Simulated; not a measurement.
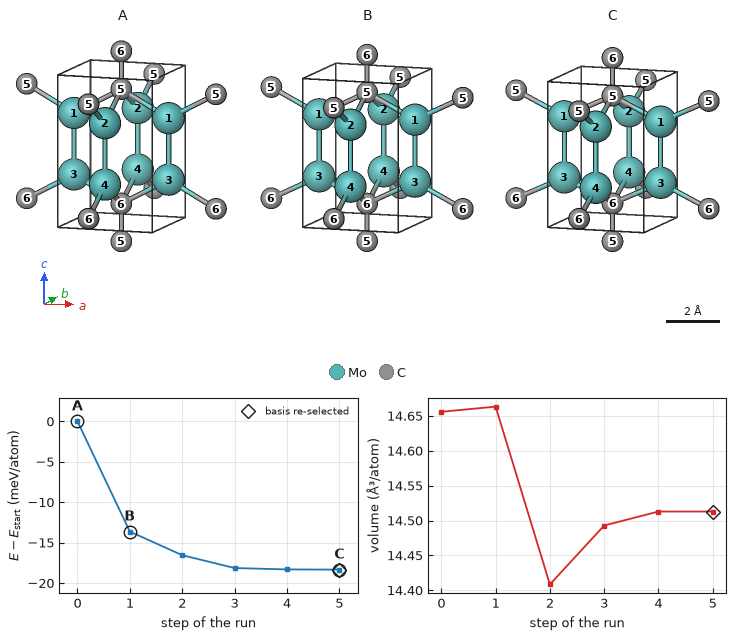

Frames of a relaxation of crystalline Mo2C (a generated structure, set up in P4/mmm) (coarse preliminary run), marked on the history of the run. A ball-and-stick model of the cell of the calculation, seen slightly off an axis.

All numbers below come from DFT PBE, scalar-relativistic, plane waves, PAW. Settings: plane-wave cutoff 420 eV; k-point mesh 4 × 4 × 4; occupations gaussian; smearing width 0.1 eV; no spin polarisation; cell and atoms relaxed; force threshold 0.04 eV/Å; at most 70 steps.

What happens along the run?

Over 4 accepted moves (5 points after the start) the energy falls by 18.3 meV per atom. Largest force component: 0.51 eV/Å at the start, 0.017 eV/Å at the end. The pressure goes from −0.50 to −0.21 GPa. At 1 point the geometry stayed and the basis and grid were re-selected for the new cell (energy shift of less than 0.05 meV per atom at most each time). The largest moves relative to the cell, 0.047 Å, are those of Mo1, Mo2, Mo3 and Mo4. Mo3 goes along −c. Largest moves by element: Mo 0.047 Å, C 0.034 Å. Cell: a = b 3.850 → 3.918 Å (+1.8 %), c 5.932 → 5.672 Å (−4.4 %). Volume −1.0 %. Some distances before and after: Mo1–Mo2 2.723 → 2.771 Å, Mo1–C5 2.184 → 2.159 Å, Mo1–Mo3 2.392 → 2.381 Å. Bond angles that change, for instance: C5–Mo1–C5 123.6° → 130.3°, Mo1–C5–Mo1 123.6° → 130.3°, Mo3–Mo1–C5 118.2° → 114.8°. The space group stays P4/mmm (No. 123). From step 0 to 1: Mo atoms move most (0.04 Å), energy −13.6 meV per atom. From step 1 to 5: C atoms move most (0.02 Å), volume −1.0 %, energy −4.7 meV per atom.

```
step  E − E(0), meV/atom  largest force component, eV/Å  pressure, GPa  volume, Å³/atom                      note
   0                0.00                         0.5080          -0.50           14.656                          
   1              -13.62                         0.4351          -1.94           14.663                          
   2              -16.54                         0.3322           0.94           14.408                          
   3              -18.13                         0.1524           0.06           14.493                          
   4              -18.31                         0.0157          -0.21           14.513                          
   5              -18.33                         0.0171          -0.21           14.513  same geometry, new basis
```

Limits of the set-up: the k-point mesh is coarse for a cell with partly filled bands.

Time and hardware: the PBE cell relaxation behind this (6 atoms in its input) took 21 s (wall time) on one thread of Intel Xeon Platinum 8259CL (Skylake/Cascade Lake), with a peak memory of 0.43 GiB. Command: `dft run input.yaml --threads 1 --pin off --max-ram 2560MiB --backend cpu --events-out ev --progress --plain --runs-dir out`. The host was shared with other jobs. The program was a development build.
